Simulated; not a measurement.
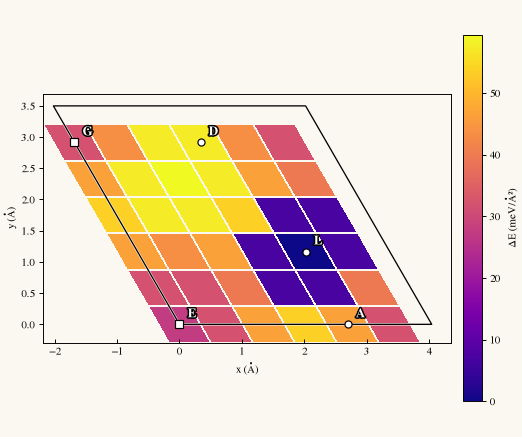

A bilayer of two AlAs sheets of the honeycomb type (4 atoms in the cell). The upper layer of a bilayer is slid over the lower one; relaxed at each slide: the heights of all atoms; the origin of the map has As4 above Al1. Places are given modulo a cell vector. The map is drawn in real space over the plane of the slide. The scan uses a 6 × 6 grid; 10 points were computed and 26 follow by symmetry. Energies are in meV/Å², from the lowest grid point. The relaxed layer distance jumps between some neighbouring points. Level of theory: DFT PBE+D3(BJ), scalar-relativistic, plane waves, PAW. Settings: cutoff 420 eV, k-mesh 9×9×1, gaussian smearing 0.05 eV, no spin polarisation.

In the figure: one coloured cell a grid point, the outline of one cell of the plane, lettered points.

Q: Is A the lowest point of the computed grid?

A: No. A lies 46.4 meV/Å² above the lowest grid point, which is at (4/6, 2/6) of the cell vectors.

Q: Rank the lettered points by energy, lowest first.

A: L (0.0 meV/Å²), E (27.4 meV/Å²), G (31.9 meV/Å²), A (46.4 meV/Å²), D (57.4 meV/Å²).

PAW datasets: the set soft_1.

A run of the calculation behind this (4 atoms in its input) took 20 min (wall time) on one thread of Arm Neoverse V1. Launch command: `dft run input.yaml --threads 1 --pin off --max-ram 3072MiB --backend cpu --events-out ev --progress --plain --runs-dir out`. The host was shared, so the time is rough. The program was a development build.
